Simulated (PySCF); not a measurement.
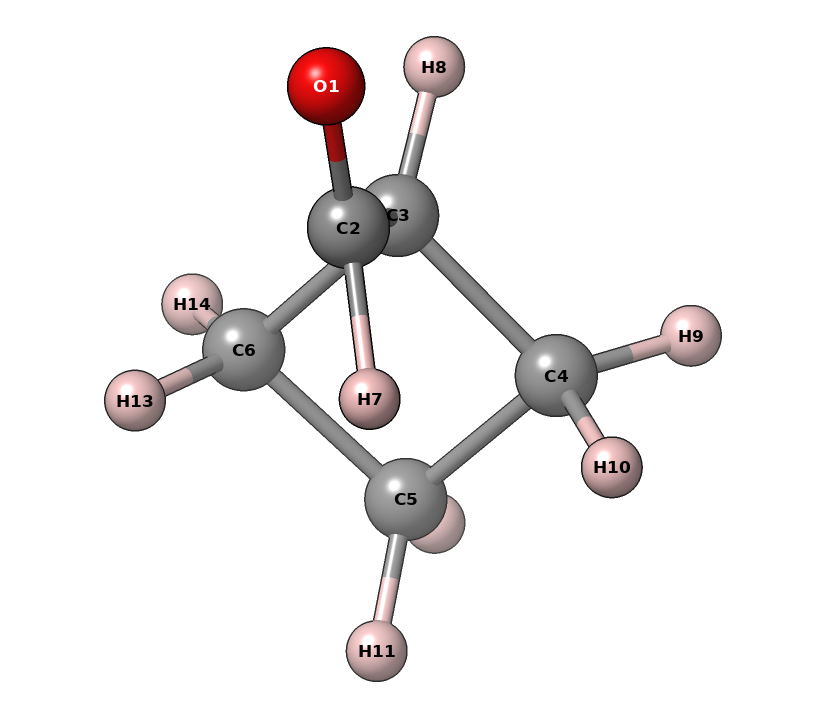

C3 lies behind C2. The molecule seen a little off the C2–C3 bond, C2 in front. Depth is shown by fading: the farther an atom, the more it takes the colour of the background. Geometry: a distorted geometry made from a computed GFN2-xTB structure, not a minimum.

What is the torsion angle O1–C2–C3–C4? The sign is positive where the front bond must turn clockwise to cover the back bond.

138°, anticlinal.

Run time: the PBE0/pcSseg-1 NMR shielding run behind this (14 atoms in its input) needed 11 s of wall time on one thread (processor not recorded).
